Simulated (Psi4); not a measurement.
# Run report: CH4Ga, single-point calculation

- system: CH4Ga, multiplicity 4, SMILES [CH3][GaH]
- method: B2PLYP/aug-cc-pVDZ, UKS (Psi4 1.11)

The geometry is that of the parent species in another charge or spin state. The geometry comes from this level: PBE0-D4/def2-TZVP.

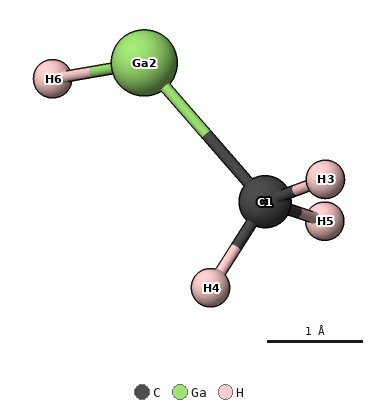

Figure 1. The input geometry (ball-and-stick view, seen at a tilt; atoms are numbered from 1 in the order of the input). Sticks mark near contacts. Bond lengths as drawn: C–Ga 1.99 Å, C–H 1.09 Å and Ga–H 1.60 Å.

Input file (job.json):
```
{
  "schema_name": "qcschema_input",
  "schema_version": 1,
  "molecule": {
    "schema_name": "qcschema_molecule",
    "schema_version": 2,
    "symbols": ["C", "Ga", "H", "H", "H", "H"],
    "geometry": [-0.05536898, -0.79047244, -0.97887813, 1.2957852, 0.70411195, 2.19605073, 1.0860256, -2.34911855, -1.68733646, -1.97740942, -1.46567158, -0.62115298, -0.16194953, 0.68918312, -2.41941636, -0.10752542, 3.09083605, 3.42342785],
    "molecular_charge": 0,
    "molecular_multiplicity": 4,
    "fix_symmetry": "c1",
    "fix_com": true,
    "fix_orientation": true
  },
  "driver": "energy",
  "model": {
    "method": "b2plyp",
    "basis": "aug-cc-pVDZ"
  },
  "keywords": {
    "reference": "uks",
    "puream": true,
    "e_convergence": 1e-09,
    "d_convergence": 1e-08,
    "scf_type": "pk",
    "dft_radial_points": 99,
    "dft_spherical_points": 590,
    "num_frozen_docc": 10,
    "maxiter": 200
  }
}
```

Hardware: 1 thread of Intel Xeon (Granite Rapids), 12 GiB of memory available, shared host.

Run as:
```bash
psi4 --qcschema job.json -n 1 --memory 1600MB
```

Output:
```
Psi4 1.11 release

   => Loading Basis Set <=

    Name: AUG-CC-PVDZ
    Role: ORBITAL
    Keyword: BASIS

         ---------------------------------------------------------
                                   SCF
                              UKS Reference
                        1 Threads,   1525 MiB Core
         ---------------------------------------------------------

  ==> Geometry <==

    Molecular point group: c1
    Full point group: C1

    Geometry (in Bohr), charge = 0, multiplicity = 4:

       Center              X                  Y                   Z               Mass
    ------------   -----------------  -----------------  -----------------  -----------------
         C           -0.055368980000    -0.790472440000    -0.978878130000    12.000000000000
         GA           1.295785200000     0.704111950000     2.196050730000    68.925573500000
         H            1.086025600000    -2.349118550000    -1.687336460000     1.007825032230
         H           -1.977409420000    -1.465671580000    -0.621152980000     1.007825032230
         H           -0.161949530000     0.689183120000    -2.419416360000     1.007825032230
         H           -0.107525420000     3.090836050000     3.423427850000     1.007825032230

  Running in c1 symmetry.

  Rotational constants: A =      2.30206  B =      0.11471  C =      0.11155 [cm^-1]
  Rotational constants: A =  69014.10451  B =   3438.99123  C =   3344.10828 [MHz]
  Nuclear repulsion =   89.871001885514261

  Charge       = 0
  Multiplicity = 4
  Electrons    = 41
  Nalpha       = 22
  Nbeta        = 19

  ==> Algorithm <==

  SCF Algorithm Type is PK.
  DIIS enabled.
  MOM disabled.
  Fractional occupation disabled.
  Guess Type is SAD.
  Energy threshold   = 1.00e-09
  Density threshold  = 1.00e-08
  Integral threshold = 1.00e-12

  ==> Primary Basis <==

  Basis Set: AUG-CC-PVDZ
    Blend: AUG-CC-PVDZ
    Number of shells: 43
    Number of basis functions: 95
    Number of Cartesian functions: 100
    Spherical Harmonics?: true
    Max angular momentum: 2

  ==> DFT Potential <==

   => LibXC <=

    Version 7.1.2

   => Composite Functional: B2PLYP <=

    B2PLYP Double Hybrid Exchange-Correlation Functional

    Deriv               =              1
    GGA                 =           TRUE
    Meta                =          FALSE

    Exchange Hybrid     =           TRUE
    MP2 Hybrid          =           TRUE

   => Exchange Functionals <=

    0.4700     XC_GGA_X_B88

   => Exact (HF) Exchange <=

    0.5300               HF

   => Correlation Functionals <=

    0.7300     XC_GGA_C_LYP

   => MP2 Correlation <=

    0.2700       MP2

   => LibXC Density Thresholds  <==

    XC_GGA_C_LYP:  1.00E-14
    XC_GGA_X_B88:  1.00E-15

   => Molecular Quadrature <=

    Radial Scheme          =       TREUTLER
    Pruning Scheme         =           NONE
    Nuclear Scheme         =       TREUTLER

    Blocking Scheme        =         OCTREE
    BS radius alpha        =              1
    Pruning alpha          =              1
    Radial Points          =             99
    Spherical Points       =            590
    Total Points           =         338082
    Total Blocks           =           2495
    Max Points             =            256
    Max Functions          =             95
    Weights Tolerance      =       1.00E-15

  ==> Integral Setup <==

  Using in-core PK algorithm.
   Calculation information:
      Number of atoms:                   6
      Number of AO shells:              43
      Number of primitives:            146
      Number of atomic orbitals:       100
      Number of basis functions:        95

      Integral cutoff                 1.00e-12
      Number of threads:                 1

  Performing in-core PK
  Using 20798160 doubles for integral storage.
  We computed 447866 shell quartets total.
  Whereas there are 447931 unique shell quartets.

  ==> DiskJK: Disk-Based J/K Matrices <==

    J tasked:                  Yes
    K tasked:                  Yes
    wK tasked:                  No
    Memory [MiB]:              621
    Schwarz Cutoff:          1E-12

  Cached 50.0% of DFT collocation blocks in 0.452 [GiB].

  Minimum eigenvalue in the overlap matrix is 6.9603265950E-04.
  Reciprocal condition number of the overlap matrix is 7.6089305078E-05.
    Using symmetric orthogonalization.

  ==> Pre-Iterations <==

  SCF Guess: Superposition of Atomic Densities via on-the-fly atomic UHF (no occupation information).

   -------------------------
    Irrep   Nso     Nmo
   -------------------------
     A         95      95
   -------------------------
    Total      95      95
   -------------------------

  ==> Iterations <==

                        Total Energy        Delta E     RMS |[F,P]|

   @UKS iter SAD: -1960.25697112268585   -1.96026e+03   0.00000e+00
   @UKS iter   1: -1963.82482821917733   -3.56786e+00   1.16540e-02 ADIIS/DIIS
   @UKS iter   2: -1964.15674841984924   -3.31920e-01   1.07340e-02 ADIIS/DIIS
   @UKS iter   3: -1964.57601390689615   -4.19265e-01   8.24696e-04 ADIIS/DIIS
   @UKS iter   4: -1964.58044314170161   -4.42923e-03   5.14185e-04 ADIIS/DIIS
   @UKS iter   5: -1964.58226211919055   -1.81898e-03   1.15185e-04 ADIIS/DIIS
   @UKS iter   6: -1964.58251483873300   -2.52720e-04   3.83544e-05 DIIS
   @UKS iter   7: -1964.58254527797976   -3.04392e-05   1.24473e-05 DIIS
   @UKS iter   8: -1964.58254983113284   -4.55315e-06   5.38042e-06 DIIS
   @UKS iter   9: -1964.58255089443878   -1.06331e-06   2.87015e-06 DIIS
   @UKS iter  10: -1964.58255125078699   -3.56348e-07   1.35139e-06 DIIS
   @UKS iter  11: -1964.58255136014532   -1.09358e-07   5.98341e-07 DIIS
   @UKS iter  12: -1964.58255137782589   -1.76806e-08   1.77726e-07 DIIS
   @UKS iter  13: -1964.58255137907645   -1.25056e-09   4.32797e-08 DIIS
   @UKS iter  14: -1964.58255137912533   -4.88853e-11   8.68067e-09 DIIS
  Energy and wave function converged.

  ==> Post-Iterations <==

   Electrons on quadrature grid:
      Nalpha   =   21.9999818231 ; deviation = -1.818e-05
      Nbeta    =   18.9999995434 ; deviation = -4.566e-07
      Ntotal   =   40.9999813665 ; deviation = -1.863e-05

   @Spin Contamination Metric:   1.762439741E-02
   @S^2 Expected:                3.750000000E+00
   @S^2 Observed:                3.767624397E+00
   @S   Expected:                1.500000000E+00
   @S   Observed:                1.500000000E+00

    Orbital Energies [Eh]
    ---------------------

    Alpha Occupied:

       1A   -375.222721     2A    -46.894101     3A    -41.469906
       4A    -41.469815     5A    -41.469634     6A    -10.687776
       7A     -5.886025     8A     -4.090259     9A     -4.087324
      10A     -4.084963    11A     -1.001513    12A     -0.997034
      13A     -0.989707    14A     -0.987237    15A     -0.986598
      16A     -0.857320    17A     -0.548960    18A     -0.522795
      19A     -0.519272    20A     -0.437747    21A     -0.245489
      22A     -0.155510

    Alpha Virtual:

      23A      0.002310    24A      0.020049    25A      0.025155
      26A      0.029346    27A      0.052340    28A      0.053998
      29A      0.059690    30A      0.072646    31A      0.086179
      32A      0.095015    33A      0.099586    34A      0.108523
      35A      0.128553    36A      0.139931    37A      0.144284
      38A      0.151447    39A      0.157038    40A      0.196266
      41A      0.208489    42A      0.220851    43A      0.274329
      44A      0.282789    45A      0.296161    46A      0.300759
      47A      0.324648    48A      0.341462    49A      0.353583
      50A      0.362440    51A      0.374418    52A      0.389454
      53A      0.411640    54A      0.416505    55A      0.436429
      56A      0.466069    57A      0.475034    58A      0.485159
      59A      0.514950    60A      0.517385    61A      0.574448
      62A      0.596391    63A      0.607619    64A      0.616154
      65A      0.637232    66A      0.661703    67A      0.719522
      68A      0.755851    69A      0.761464    70A      0.809553
      71A      0.868012    72A      0.892323    73A      0.924866
      74A      0.988446    75A      1.134907    76A      1.213428
      77A      1.236928    78A      1.552596    79A      1.562250
      80A      1.682622    81A      1.690213    82A      1.703596
      83A      1.753010    84A      1.839691    85A      1.865663
      86A      1.883347    87A      1.898892    88A      2.004310
      89A      2.009318    90A      2.150232    91A      2.296317
      92A      2.316727    93A      2.577732    94A      2.671353
      95A      2.682806

    Beta Occupied:

       1A   -375.220171     2A    -46.892207     3A    -41.467499
       4A    -41.467300     5A    -41.466741     6A    -10.674842
       7A     -5.880011     8A     -4.084896     9A     -4.081738
      10A     -4.077108    11A     -0.990831    12A     -0.989564
      13A     -0.984048    14A     -0.980800    15A     -0.980715
      16A     -0.813796    17A     -0.512356    18A     -0.503798
      19A     -0.415062

    Beta Virtual:

      20A     -0.176613    21A     -0.024067    22A      0.006502
      23A      0.008405    24A      0.022644    25A      0.032878
      26A      0.045258    27A      0.053622    28A      0.061083
      29A      0.065234    30A      0.087802    31A      0.099143
      32A      0.103570    33A      0.113606    34A      0.131173
      35A      0.136415    36A      0.151805    37A      0.157193
      38A      0.163602    39A      0.173349    40A      0.208022
      41A      0.216180    42A      0.243434    43A      0.294575
      44A      0.304881    45A      0.315317    46A      0.319900
      47A      0.336884    48A      0.357727    49A      0.367510
      50A      0.385320    51A      0.387352    52A      0.397914
      53A      0.420588    54A      0.445700    55A      0.453354
      56A      0.484667    57A      0.487527    58A      0.493925
      59A      0.529018    60A      0.539429    61A      0.596321
      62A      0.618082    63A      0.625409    64A      0.636175
      65A      0.648391    66A      0.675316    67A      0.744141
      68A      0.776891    69A      0.791826    70A      0.828831
      71A      0.879539    72A      0.905196    73A      0.935961
      74A      1.048746    75A      1.170504    76A      1.223749
      77A      1.252365    78A      1.573568    79A      1.580958
      80A      1.689587    81A      1.718298    82A      1.764651
      83A      1.808088    84A      1.849615    85A      1.880715
      86A      1.908536    87A      1.952212    88A      2.017036
      89A      2.023310    90A      2.162537    91A      2.306797
      92A      2.327429    93A      2.586068    94A      2.681422
      95A      2.692884

    Final Occupation by Irrep:
              A
    DOCC [    19 ]
    SOCC [     3 ]
    NA   [    22 ]
    NB   [    19 ]

  @UKS Final Energy: -1964.58255137912533

   => Energetics <=

    Nuclear Repulsion Energy =             89.8710018855142607
    One-Electron Energy =               -2915.2833323330601161
    Two-Electron Energy =                 899.7904523365550631
    DFT Exchange-Correlation Energy =     -38.9606732681342933
    Empirical Dispersion Energy =           0.0000000000000000
    VV10 Nonlocal Energy =                  0.0000000000000000
    Total Energy =                      -1964.5825513791253343

  UHF NO Occupations:
  HONO-2 :   20  A 1.0000000
  HONO-1 :   21  A 1.0000000
  HONO-0 :   22  A 1.0000000
  LUNO+0 :   23  A 0.0076745
  LUNO+1 :   24  A 0.0004846
  LUNO+2 :   25  A 0.0001919
  LUNO+3 :   26  A 0.0001690

Computation Completed

Properties will be evaluated at   0.000000,   0.000000,   0.000000 [a0]

Properties computed using the SCF density matrix

 Multipole Moments:

 ------------------------------------------------------------------------------------
     Multipole            Electronic (a.u.)      Nuclear  (a.u.)        Total (a.u.)
 ------------------------------------------------------------------------------------

 L = 1.  Multiply by 2.5417464519 to convert [e a0] to [Debye]
 Dipole X            :        -39.3146110           38.6762686           -0.6383424
 Dipole Y            :        -17.2460784           17.0498649           -0.1962135
 Dipole Z            :        -61.8044461           60.8998259           -0.9046202
 Magnitude           :                                                    1.1244192

 ------------------------------------------------------------------------------------

	total time  =         50 seconds =       0.83 minutes

   => Loading Basis Set <=

    Name: (AUG-CC-PVDZ AUX)
    Role: RIFIT
    Keyword: DF_BASIS_MP2

	 --------------------------------------------------------
	                          DF-MP2
	      2nd-Order Density-Fitted Moller-Plesset Theory
	              UMP2 Wavefunction,   1 Threads

	 --------------------------------------------------------

	 --------------------------------------------------------
	                 NBF =    95, NAUX =   294
	 --------------------------------------------------------
	   CLASS    FOCC     OCC    AOCC    AVIR     VIR    FVIR
	   ALPHA      10      22      12      73      73       0
	    BETA      10      19       9      76      76       0
	 --------------------------------------------------------

	-----------------------------------------------------------
	 ==================> DF-MP2 Energies <====================
	-----------------------------------------------------------
	 Reference Energy          =   -1964.5825513791253343 [Eh]
	 Singles Energy            =      -0.0000000000000000 [Eh]
	 Same-Spin Energy          =      -0.0647599355196237 [Eh]
	 Opposite-Spin Energy      =      -0.2100921056811839 [Eh]
	 Correlation Energy        =      -0.2748520412008076 [Eh]
	 Total Energy              =   -1964.8574034203261363 [Eh]
	-----------------------------------------------------------
	 ================> DF-SCS-MP2 Energies <==================
	-----------------------------------------------------------
	 SCS Same-Spin Scale       =       0.3333333333333333 [-]
	 SCS Opposite-Spin Scale   =       1.2000000000000000 [-]
	 SCS Same-Spin Energy      =      -0.0215866451732079 [Eh]
	 SCS Opposite-Spin Energy  =      -0.2521105268174206 [Eh]
	 SCS Correlation Energy    =      -0.2736971719906285 [Eh]
	 SCS Total Energy          =   -1964.8562485511158684 [Eh]
	-----------------------------------------------------------

    B2PLYP Energy Summary
    ---------------------
    DFT Reference Energy                  = -1964.5825513791253343
    Scaled MP2 Correlation                =    -0.0742100511242181
    @Final double-hybrid DFT total energy = -1964.6567614302496168

	total time  =          1 seconds =       0.02 minutes

    Psi4 run time: 0:00:51.15
```

File result.json:
```
{
 "driver": "energy",
 "model": {
  "method": "b2plyp",
  "basis": "aug-cc-pVDZ"
 },
 "success": true,
 "return_result": -1964.6567614302496,
 "properties": {
  "calcinfo_nbasis": 95,
  "calcinfo_nmo": 95,
  "calcinfo_nalpha": 22,
  "calcinfo_nbeta": 19,
  "calcinfo_natom": 6,
  "nuclear_repulsion_energy": 89.87100188551426,
  "return_energy": -1964.6567614302496,
  "scf_one_electron_energy": -2915.28333233306,
  "scf_two_electron_energy": 899.7904523365551,
  "scf_xc_energy": -38.96067326813429,
  "scf_dipole_moment": [-0.6383424335012222, -0.1962135433910639, -0.9046201763506687],
  "scf_total_energy": -1964.5825513791253,
  "scf_iterations": 14
 }
}
```

Results in brief:

```csv
quantity,value
outcome,converged
total energy,−1964.656761 hartree
SCF energy,−1964.582551 hartree
basis functions,95
⟨S²⟩,3.768
wall time,54 s
peak memory,1 GiB
```
